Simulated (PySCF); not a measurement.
## WN2H3OF: property calculation

- system: WN2H3OF, SMILES [NH]=[W](=[NH])([OH])[F]
- method: CAM-B3LYP/def2-TZVP, RKS, core potentials def2-svp (PySCF 2.14.0)

The geometry comes from this level: GFN2-xTB.

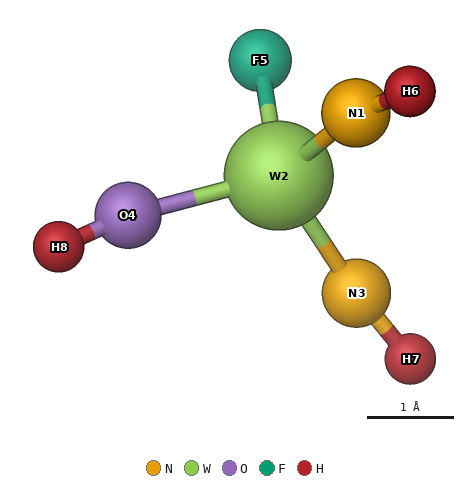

The structure (ball-and-stick view, seen at a tilt; atoms are numbered from 1 in the order of the input). Sticks mark near contacts. Bond lengths as drawn: F–W 1.91 Å, H–N 1.02 Å, H–O 0.97 Å, N–W 1.79 Å and O–W 1.87 Å.

## The input (job.py)
```python
from pyscf import gto, dft

mol = gto.M(
    atom='''
N   -1.077590   1.231660   0.515100
W    0.042630   0.093530  -0.295410
N    1.638580   0.056460   0.515690
O   -0.698590  -1.611620  -0.503010
F    0.306160   0.704110  -2.087160
H   -1.575700   1.881190   1.125200
H    2.455340   0.132760   1.123980
H   -1.090840  -2.488090  -0.394390
''',
    spin=0,
    ecp={'W': 'def2-svp'},
    max_memory=1860,
    verbose=3,
    basis='def2-tzvp',
)

ks = dft.RKS(mol)
ks.xc = 'cam-b3lyp'
ks.grids.level = 2
ks.conv_tol = 1e-10
ks.kernel()
if not ks.converged:
    ks = ks.newton().run(ks.mo_coeff, ks.mo_occ)

etot = ks.e_tot
print('Final energy', etot)
ks.analyze()
quad = ks.quad_moment()
```

Run as:
```bash
OMP_NUM_THREADS=1 python job.py
```

## Output
```
converged SCF energy = -353.589175464665
Final energy -353.5891754646649
**** MO energy ****
MO #1   energy= -24.7365443756531  occ= 2
MO #2   energy= -19.2352782547681  occ= 2
MO #3   energy= -14.3849800855872  occ= 2
MO #4   energy= -14.3848989262319  occ= 2
MO #5   energy= -3.1496399783717   occ= 2
MO #6   energy= -1.79122750969202  occ= 2
MO #7   energy= -1.78893062400574  occ= 2
MO #8   energy= -1.7871170308792   occ= 2
MO #9   energy= -1.22202455393771  occ= 2
MO #10  energy= -1.08503169901329  occ= 2
MO #11  energy= -0.864810336906422 occ= 2
MO #12  energy= -0.853357371784845 occ= 2
MO #13  energy= -0.634416594014187 occ= 2
MO #14  energy= -0.549331825357578 occ= 2
MO #15  energy= -0.541901047591873 occ= 2
MO #16  energy= -0.534078812372803 occ= 2
MO #17  energy= -0.50524249377998  occ= 2
MO #18  energy= -0.498760763291442 occ= 2
MO #19  energy= -0.451640194099919 occ= 2
MO #20  energy= -0.443859692874925 occ= 2
MO #21  energy= -0.384503897903145 occ= 2
MO #22  energy= -0.364017041706428 occ= 2
MO #23  energy= -0.348170653740686 occ= 2
MO #24  energy= -0.31829004798826  occ= 2
MO #25  energy= -0.0171878331004613 occ= 0
MO #26  energy= 0.0110225856877337 occ= 0
MO #27  energy= 0.0207123032191518 occ= 0
MO #28  energy= 0.0289566458845667 occ= 0
MO #29  energy= 0.0458885225158823 occ= 0
MO #30  energy= 0.0467527996181236 occ= 0
MO #31  energy= 0.0924739004816065 occ= 0
MO #32  energy= 0.104128444047132  occ= 0
MO #33  energy= 0.126444355593309  occ= 0
MO #34  energy= 0.171343515390138  occ= 0
MO #35  energy= 0.193132191316049  occ= 0
MO #36  energy= 0.194055287434985  occ= 0
MO #37  energy= 0.271103770601029  occ= 0
MO #38  energy= 0.278427457218431  occ= 0
MO #39  energy= 0.280363056322828  occ= 0
MO #40  energy= 0.28611308365768   occ= 0
MO #41  energy= 0.302577735587175  occ= 0
MO #42  energy= 0.30956996484659   occ= 0
MO #43  energy= 0.476187720766179  occ= 0
MO #44  energy= 0.479722708903616  occ= 0
MO #45  energy= 0.492392965064379  occ= 0
MO #46  energy= 0.495851636861531  occ= 0
MO #47  energy= 0.506957158476231  occ= 0
MO #48  energy= 0.507485278555891  occ= 0
MO #49  energy= 0.52358530007051   occ= 0
MO #50  energy= 0.544976247474669  occ= 0
MO #51  energy= 0.568543443584133  occ= 0
MO #52  energy= 0.569753640857591  occ= 0
MO #53  energy= 0.57762703828554   occ= 0
MO #54  energy= 0.608728462993323  occ= 0
MO #55  energy= 0.632402219856911  occ= 0
MO #56  energy= 0.639778296438204  occ= 0
MO #57  energy= 0.683020901430574  occ= 0
MO #58  energy= 0.712781547428399  occ= 0
MO #59  energy= 0.784076050369462  occ= 0
MO #60  energy= 0.789680961246703  occ= 0
MO #61  energy= 0.918607587093634  occ= 0
MO #62  energy= 0.921748891036216  occ= 0
MO #63  energy= 0.951497460097291  occ= 0
MO #64  energy= 0.957947782458899  occ= 0
MO #65  energy= 0.976026441162115  occ= 0
MO #66  energy= 1.00144715203453   occ= 0
MO #67  energy= 1.02402656472515   occ= 0
MO #68  energy= 1.06534867186867   occ= 0
MO #69  energy= 1.09005194983286   occ= 0
MO #70  energy= 1.09659243521311   occ= 0
MO #71  energy= 1.11909134504718   occ= 0
MO #72  energy= 1.12636253889285   occ= 0
MO #73  energy= 1.16382586197576   occ= 0
MO #74  energy= 1.21505235245527   occ= 0
MO #75  energy= 1.22446003260393   occ= 0
MO #76  energy= 1.24693935270483   occ= 0
MO #77  energy= 1.31564044628852   occ= 0
MO #78  energy= 1.37113331535363   occ= 0
MO #79  energy= 1.40065606533326   occ= 0
MO #80  energy= 1.42406906089574   occ= 0
MO #81  energy= 1.46027442684972   occ= 0
MO #82  energy= 1.54193685353226   occ= 0
MO #83  energy= 1.55619024882136   occ= 0
MO #84  energy= 1.57118957424091   occ= 0
MO #85  energy= 1.58239286690079   occ= 0
MO #86  energy= 1.59553407809328   occ= 0
MO #87  energy= 1.60694971141305   occ= 0
MO #88  energy= 1.62772479671574   occ= 0
MO #89  energy= 1.66959719477964   occ= 0
MO #90  energy= 1.74616629206282   occ= 0
MO #91  energy= 1.75197886023409   occ= 0
MO #92  energy= 1.86839839785015   occ= 0
MO #93  energy= 2.05675451317145   occ= 0
MO #94  energy= 2.06675183614165   occ= 0
MO #95  energy= 2.14249639950218   occ= 0
MO #96  energy= 2.15952102861121   occ= 0
MO #97  energy= 2.17968701482455   occ= 0
MO #98  energy= 2.19292605730821   occ= 0
MO #99  energy= 2.20396373573606   occ= 0
MO #100 energy= 2.20841968816168   occ= 0
MO #101 energy= 2.274697786014     occ= 0
MO #102 energy= 2.27891012018341   occ= 0
MO #103 energy= 2.29209511371943   occ= 0
MO #104 energy= 2.29705530355206   occ= 0
MO #105 energy= 2.34730510694089   occ= 0
MO #106 energy= 2.35892542940484   occ= 0
MO #107 energy= 2.38362394640641   occ= 0
MO #108 energy= 2.38681480657626   occ= 0
MO #109 energy= 2.59927563850309   occ= 0
MO #110 energy= 2.61869227093525   occ= 0
MO #111 energy= 2.66610034926395   occ= 0
MO #112 energy= 2.69091902956166   occ= 0
MO #113 energy= 2.73140494638177   occ= 0
MO #114 energy= 2.73772062635557   occ= 0
MO #115 energy= 2.81916389596699   occ= 0
MO #116 energy= 3.04169157761017   occ= 0
MO #117 energy= 3.19641848202065   occ= 0
MO #118 energy= 3.34716950378016   occ= 0
MO #119 energy= 3.36071402901627   occ= 0
MO #120 energy= 3.43820557479392   occ= 0
MO #121 energy= 3.47001756584078   occ= 0
MO #122 energy= 3.55202145829098   occ= 0
MO #123 energy= 3.63349484248015   occ= 0
MO #124 energy= 3.84945203538933   occ= 0
MO #125 energy= 3.95620370507392   occ= 0
MO #126 energy= 3.96826982828353   occ= 0
MO #127 energy= 3.97297849829888   occ= 0
MO #128 energy= 3.97719638993935   occ= 0
MO #129 energy= 3.98412769848447   occ= 0
MO #130 energy= 3.98595695589186   occ= 0
MO #131 energy= 4.03007108980098   occ= 0
MO #132 energy= 4.03584214276866   occ= 0
MO #133 energy= 4.09373048355998   occ= 0
MO #134 energy= 4.38785373817509   occ= 0
MO #135 energy= 4.40541420837766   occ= 0
MO #136 energy= 4.46040783033551   occ= 0
MO #137 energy= 4.51577608413723   occ= 0
MO #138 energy= 4.57262452672221   occ= 0
MO #139 energy= 4.59088088397748   occ= 0
MO #140 energy= 4.62831880841787   occ= 0
MO #141 energy= 4.63686848805884   occ= 0
MO #142 energy= 4.80491533314593   occ= 0
MO #143 energy= 4.84001553954429   occ= 0
MO #144 energy= 4.8512486649959    occ= 0
MO #145 energy= 4.94909166909013   occ= 0
MO #146 energy= 5.06804861111237   occ= 0
MO #147 energy= 5.09285182176473   occ= 0
MO #148 energy= 5.15052408619737   occ= 0
MO #149 energy= 5.157105886995     occ= 0
MO #150 energy= 5.17061932713445   occ= 0
MO #151 energy= 5.17464312078007   occ= 0
MO #152 energy= 5.47834603123315   occ= 0
MO #153 energy= 5.50409522855681   occ= 0
MO #154 energy= 5.53665500663722   occ= 0
MO #155 energy= 5.58473633742425   occ= 0
MO #156 energy= 6.28420591404215   occ= 0
MO #157 energy= 6.28847283562724   occ= 0
MO #158 energy= 6.39916275149832   occ= 0
MO #159 energy= 6.57089382817656   occ= 0
MO #160 energy= 6.59708845457046   occ= 0
MO #161 energy= 6.9441228900805    occ= 0
MO #162 energy= 6.94491361228075   occ= 0
MO #163 energy= 6.95354190638645   occ= 0
MO #164 energy= 6.95432806307851   occ= 0
MO #165 energy= 6.96810819151054   occ= 0
MO #166 energy= 6.9723227864275    occ= 0
MO #167 energy= 6.97657181498284   occ= 0
MO #168 energy= 7.12497413850951   occ= 0
MO #169 energy= 8.35503228613774   occ= 0
MO #170 energy= 8.35559497923353   occ= 0
MO #171 energy= 8.49728197616206   occ= 0
MO #172 energy= 8.50489473206181   occ= 0
MO #173 energy= 8.79950067671538   occ= 0
MO #174 energy= 31.7110584437426   occ= 0
MO #175 energy= 31.9033975357804   occ= 0
MO #176 energy= 41.4396210398732   occ= 0
MO #177 energy= 43.4044546078179   occ= 0
MO #178 energy= 43.5687773435596   occ= 0
MO #179 energy= 43.7326604448925   occ= 0
MO #180 energy= 56.8020695613573   occ= 0
MO #181 energy= 70.2814413042021   occ= 0
MO #182 energy= 581.955044471069   occ= 0

WARN: Weak orthogonality for localized orbitals 1.5706315556374169e-09

 ** Mulliken atomic charges  **
charge of    0N =     -1.56829
charge of    1W =      4.29104
charge of    2N =     -1.56055
charge of    3O =     -1.21346
charge of    4F =     -0.82398
charge of    5H =      0.24853
charge of    6H =      0.24909
charge of    7H =      0.37763
Dipole moment(X, Y, Z, Debye): -0.80576, -1.83078,  2.22805
Traceless quadrupole moment (Debye*A):
```

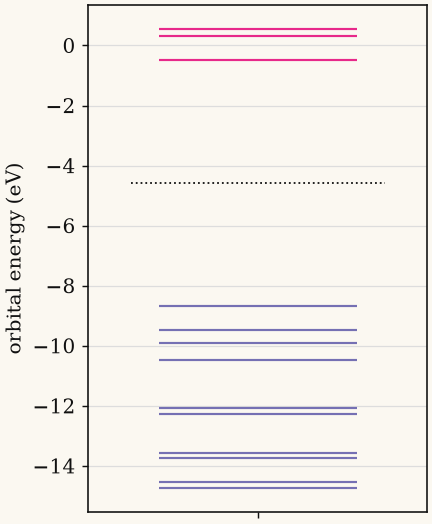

Orbital energies near the frontier; the dotted line parts filled from empty levels, and levels within 0.02 eV of each other stand side by side. Highest filled −8.66 eV, lowest empty −0.47 eV, 8.19 eV apart.

## Results in brief

| quantity | value |
| --- | --- |
| outcome | converged |
| total energy | −353.589175 hartree |
| basis functions | 182 |
| HOMO | −8.66 eV |
| LUMO | −0.47 eV |
| dipole moment | 2.99 D |
| hardware | 1 thread of Arm Neoverse V1, 24 GiB of memory available, shared host |
| wall time | 99 s |
| peak memory | 1.6 GiB |
